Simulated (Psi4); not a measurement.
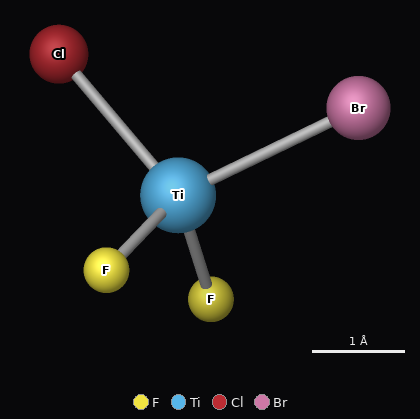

The structure as given in the input (ball-and-stick view, seen at a tilt). Sticks mark near contacts. Bond lengths as drawn: Br–Ti 2.33 Å, Cl–Ti 2.17 Å and F–Ti 1.73 Å.

## Single-point calculation, with input and output: TiBrClF₂

System: TiBrClF₂, SMILES [F][Ti]([F])([Cl])[Br].
Method: HF/def2-TZVPP, RHF (Psi4 1.11).

The geometry comes from this level: PBE0-D4/def2-TZVP.

**Input file (brclf2ti.dat)**
```
memory 1600 mb

molecule {
  0 1
  F     -0.057300    -0.294300     1.771900
  Ti     0.065800    -0.100000     0.054100
  F      1.426000    -1.003300    -0.527100
  Cl    -1.746200    -0.827100    -0.890900
  Br     0.361500     2.151000    -0.449400
  symmetry c1
}

set {
  basis def2-TZVPP
  scf_type df
  diis_max_vecs 4
}

energy("scf")
print_variables()
```

Machine: 1 thread of Intel Xeon (Sapphire Rapids), 16 GiB of memory available, shared host.

Run as:
```bash
psi4 brclf2ti.dat brclf2ti.out -n 1
```

**Log**
```
Psi4 1.11 release

   => Loading Basis Set <=

    Name: DEF2-TZVPP
    Role: ORBITAL
    Keyword: BASIS

         ---------------------------------------------------------
                                   SCF
                              RHF Reference
                        1 Threads,   1525 MiB Core
         ---------------------------------------------------------

  ==> Geometry <==

    Molecular point group: c1
    Full point group: C1

    Geometry (in Angstrom), charge = 0, multiplicity = 1:

       Center              X                  Y                   Z               Mass
    ------------   -----------------  -----------------  -----------------  -----------------
         F           -0.040408093012    -0.851685795132     1.973952065046    18.998403162730
         TI           0.082691906988    -0.657385795132     0.256152065046    47.947941980000
         F            1.442891906988    -1.560685795132    -0.325047934954    18.998403162730
         CL          -1.729308093012    -1.384485795132    -0.688847934954    34.968852682000
         BR           0.378391906988     1.593614204868    -0.247347934954    78.918337600000

  Running in c1 symmetry.

  Rotational constants: A =      0.07591  B =      0.03677  C =      0.03188 [cm^-1]
  Rotational constants: A =   2275.59374  B =   1102.45926  C =    955.83018 [MHz]
  Nuclear repulsion =  638.957028969126668

  Charge       = 0
  Multiplicity = 1
  Electrons    = 92
  Nalpha       = 46
  Nbeta        = 46

  ==> Algorithm <==

  SCF Algorithm Type is DF.
  DIIS enabled.
  MOM disabled.
  Fractional occupation disabled.
  Guess Type is SAD.
  Energy threshold   = 1.00e-06
  Density threshold  = 1.00e-06
  Integral threshold = 1.00e-12

  ==> Primary Basis <==

  Basis Set: DEF2-TZVPP
    Blend: DEF2-TZVPP
    Number of shells: 70
    Number of basis functions: 216
    Number of Cartesian functions: 255
    Spherical Harmonics?: true
    Max angular momentum: 4

   => Loading Basis Set <=

    Name: (DEF2-TZVPP AUX)
    Role: JKFIT
    Keyword: DF_BASIS_SCF

  ==> Integral Setup <==

  DFHelper Memory: AOs need 0.279 GiB; user supplied 1.118 GiB.
  SCF_SUBTYPE=INCORE selected. In-core MEM_DF algorithm will be used.
  Using in-core AOs.

  ==> MemDFJK: Density-Fitted J/K Matrices <==

    J tasked:                   Yes
    K tasked:                   Yes
    wK tasked:                   No
    Memory [MiB]:              1144
    Algorithm:                 Core
    Schwarz Cutoff:           1E-12
    Mask sparsity (%):       7.8275
    Fitting Condition:        1E-10

   => Auxiliary Basis Set <=

  Basis Set: (DEF2-TZVPP AUX)
    Blend: DEF2-UNIVERSAL-JKFIT
    Number of shells: 206
    Number of basis functions: 812
    Number of Cartesian functions: 1089
    Spherical Harmonics?: true
    Max angular momentum: 6

  Minimum eigenvalue in the overlap matrix is 1.4878014880E-03.
  Reciprocal condition number of the overlap matrix is 3.2777503750E-04.
    Using symmetric orthogonalization.

  ==> Pre-Iterations <==

  SCF Guess: Superposition of Atomic Densities via on-the-fly atomic UHF (no occupation information).

   -------------------------
    Irrep   Nso     Nmo
   -------------------------
     A        216     216
   -------------------------
    Total     216     216
   -------------------------

  ==> Iterations <==

                           Total Energy        Delta E     RMS |[F,P]|

   @DF-RHF iter SAD: -4076.43437593433282   -4.07643e+03   0.00000e+00
   @DF-RHF iter   1: -4079.07308619885998   -2.63871e+00   6.90495e-03 ADIIS/DIIS
   @DF-RHF iter   2: -4078.68762787491596    3.85458e-01   8.06027e-03 ADIIS/DIIS
   @DF-RHF iter   3: -4079.53629757221597   -8.48670e-01   1.45320e-03 ADIIS/DIIS
   @DF-RHF iter   4: -4079.56941229633640   -3.31147e-02   1.86554e-04 ADIIS/DIIS
   @DF-RHF iter   5: -4079.57053932134022   -1.12703e-03   7.08443e-05 DIIS
   @DF-RHF iter   6: -4079.57071012545885   -1.70804e-04   3.11535e-05 DIIS
   @DF-RHF iter   7: -4079.57079253618122   -8.24107e-05   1.36385e-05 DIIS
   @DF-RHF iter   8: -4079.57080492260593   -1.23864e-05   5.04753e-06 DIIS
   @DF-RHF iter   9: -4079.57080717933695   -2.25673e-06   2.09005e-06 DIIS
   @DF-RHF iter  10: -4079.57080752727325   -3.47936e-07   1.53880e-06 DIIS
   @DF-RHF iter  11: -4079.57080759897326   -7.17000e-08   4.34882e-07 DIIS
  Energy and wave function converged.

  ==> Post-Iterations <==

    Orbital Energies [Eh]
    ---------------------

    Doubly Occupied:

       1A   -490.040458     2A   -183.540515     3A   -104.855210
       4A    -65.183475     5A    -58.537872     6A    -58.537687
       7A    -58.537660     8A    -26.322810     9A    -26.322792
      10A    -21.739610    11A    -18.103980    12A    -18.103553
      13A    -18.103343    14A    -10.585575    15A     -9.857112
      16A     -8.051854    17A     -8.051171    18A     -8.051139
      19A     -7.466264    20A     -7.464172    21A     -7.464057
      22A     -3.207530    23A     -3.206411    24A     -3.206263
      25A     -3.203942    26A     -3.203941    27A     -3.130736
      28A     -2.060528    29A     -2.050679    30A     -2.040103
      31A     -1.585109    32A     -1.574329    33A     -1.106747
      34A     -1.024344    35A     -0.717626    36A     -0.716252
      37A     -0.696791    38A     -0.689787    39A     -0.685992
      40A     -0.668440    41A     -0.556312    42A     -0.513118
      43A     -0.511380    44A     -0.503412    45A     -0.456724
      46A     -0.451098

    Virtual:

      47A      0.014114    48A      0.026102    49A      0.028567
      50A      0.058158    51A      0.062742    52A      0.066837
      53A      0.150080    54A      0.155299    55A      0.159247
      56A      0.185892    57A      0.191141    58A      0.196930
      59A      0.206154    60A      0.206582    61A      0.268808
      62A      0.321490    63A      0.349784    64A      0.364761
      65A      0.401309    66A      0.405623    67A      0.435169
      68A      0.445551    69A      0.456586    70A      0.473232
      71A      0.511614    72A      0.524986    73A      0.558673
      74A      0.563311    75A      0.595251    76A      0.607620
      77A      0.645685    78A      0.680760    79A      0.703882
      80A      0.704781    81A      0.740123    82A      0.760318
      83A      0.777122    84A      0.807255    85A      0.816649
      86A      0.818614    87A      0.848644    88A      0.869323
      89A      0.872159    90A      0.950629    91A      0.964245
      92A      1.048529    93A      1.097304    94A      1.116418
      95A      1.131860    96A      1.174291    97A      1.205728
      98A      1.229798    99A      1.239455   100A      1.305412
     101A      1.406391   102A      1.425319   103A      1.554867
     104A      1.578097   105A      1.581378   106A      1.605240
     107A      1.607665   108A      1.633527   109A      1.680893
     110A      1.752402   111A      1.762352   112A      1.789810
     113A      1.797187   114A      1.816879   115A      1.818472
     116A      1.931176   117A      1.935334   118A      1.965392
     119A      1.977792   120A      1.995348   121A      2.071593
     122A      2.086457   123A      2.088888   124A      2.112249
     125A      2.123369   126A      2.146153   127A      2.176698
     128A      2.184868   129A      2.217665   130A      2.222836
     131A      2.270796   132A      2.341092   133A      2.350269
     134A      2.372949   135A      2.378317   136A      2.387651
     137A      2.395293   138A      2.446193   139A      2.513909
     140A      2.521716   141A      2.536694   142A      2.551792
     143A      2.604235   144A      2.612145   145A      2.655368
     146A      2.667853   147A      2.691302   148A      2.739378
     149A      2.997890   150A      3.021366   151A      3.029332
     152A      3.108362   153A      3.118831   154A      3.195752
     155A      3.211755   156A      3.234817   157A      3.273331
     158A      3.341264   159A      3.357783   160A      3.366483
     161A      3.406973   162A      3.425660   163A      3.500225
     164A      3.515786   165A      3.526561   166A      3.611226
     167A      3.813890   168A      3.855135   169A      3.936243
     170A      3.944295   171A      4.019634   172A      4.247140
     173A      4.372110   174A      4.446443   175A      4.457645
     176A      4.561060   177A      4.571182   178A      4.753320
     179A      4.836235   180A      4.935913   181A      7.361737
     182A      7.362842   183A      7.364519   184A      7.368623
     185A      7.387390   186A      7.404785   187A      7.406736
     188A      7.414011   189A      7.501477   190A      7.514593
     191A      7.516121   192A      7.541637   193A      7.651300
     194A      7.660819   195A      8.090045   196A      8.649199
     197A      8.650504   198A      8.750695   199A      8.762159
     200A      8.830478   201A      8.898219   202A      8.911659
     203A      8.931744   204A      8.934644   205A      9.217717
     206A      9.258721   207A      9.262142   208A      9.310397
     209A      9.400147   210A      9.582046   211A     11.530072
     212A     11.541465   213A     12.004503   214A     25.754733
     215A     58.789691   216A     58.852893

    Final Occupation by Irrep:
              A
    DOCC [    46 ]
    NA   [    46 ]
    NB   [    46 ]

  @DF-RHF Final Energy: -4079.57080759897326

   => Energetics <=

    Nuclear Repulsion Energy =            638.9570289691266680
    One-Electron Energy =               -6931.6796458576282021
    Two-Electron Energy =                2213.1518092895285008
    Total Energy =                      -4079.5708075989732606

Computation Completed

Properties will be evaluated at   0.000000,   0.000000,   0.000000 [a0]

Properties computed using the SCF density matrix

 Multipole Moments:

 ------------------------------------------------------------------------------------
     Multipole            Electronic (a.u.)      Nuclear  (a.u.)        Total (a.u.)
 ------------------------------------------------------------------------------------

 L = 1.  Multiply by 2.5417464519 to convert [e a0] to [Debye]
 Dipole X            :          3.1508890           -3.2369961           -0.0861071
 Dipole Y            :          7.5181635           -7.4334137            0.0847497
 Dipole Z            :         -0.2853553            0.2038825           -0.0814727
 Magnitude           :                                                    0.1457215

 ------------------------------------------------------------------------------------

	total time  =          6 seconds =       0.10 minutes

  Variable Map:
  ----------------------------------------------------------------------------
  "CURRENT ENERGY"           =>   -4079.570807598973
  "CURRENT REFERENCE ENERGY" =>   -4079.570807598973
  "DD SOLVATION ENERGY"      =>       0.000000000000
  "HF KINETIC ENERGY"        =>    4079.512948206331
  "HF POTENTIAL ENERGY"      =>   -8159.083755805304
  "HF TOTAL ENERGY"          =>   -4079.570807598973
  "HF VIRIAL RATIO"          =>       2.000014182917
  "NUCLEAR REPULSION ENERGY" =>     638.957028969127
  "ONE-ELECTRON ENERGY"      =>   -6931.679645857628
  "PCM POLARIZATION ENERGY"  =>       0.000000000000
  "PE ENERGY"                =>       0.000000000000
  "SCF ITERATION ENERGY"     =>   -4079.570807598973
  "SCF ITERATIONS"           =>      11.000000000000
  "SCF TOTAL ENERGY"         =>   -4079.570807598973
  "TWO-ELECTRON ENERGY"      =>    2213.151809289529

  Array Variable Map:
  ----------------------------------------------------------------------------
  "CURRENT DIPOLE"           =>      -0.086107101553 ... -0.081472741307 1 by 3
  "SCF DIPOLE"               =>      -0.086107101553 ... -0.081472741307 1 by 3
  "SCF TOTAL ENERGIES"       =>   -4076.434375934333 ... -4079.570807598973 1 by 12

    Psi4 run time: 0:00:05.41
```

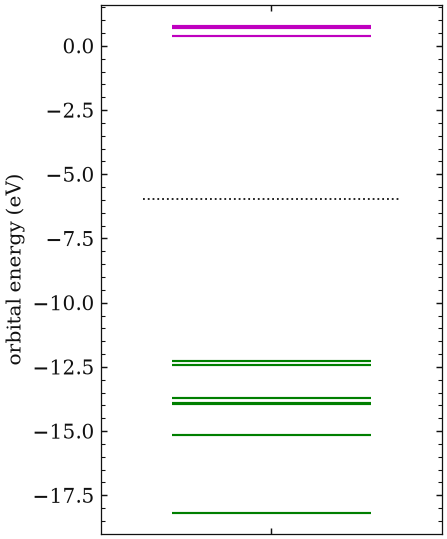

Orbital energies near the frontier; the dotted line parts filled from empty levels, and levels within 0.02 eV of each other stand side by side. Highest filled −12.28 eV, lowest empty 0.38 eV, 12.66 eV apart.

**Key numbers**

```json
{"quantity": "outcome", "value": "converged"}
{"quantity": "total energy", "value": "−4079.570808 hartree"}
{"quantity": "basis functions", "value": "216"}
{"quantity": "HOMO", "value": "−12.28 eV"}
{"quantity": "LUMO", "value": "0.38 eV"}
{"quantity": "dipole moment", "value": "0.37 D"}
{"quantity": "wall time", "value": "6.6 s"}
{"quantity": "peak memory", "value": "0.59 GiB"}
```
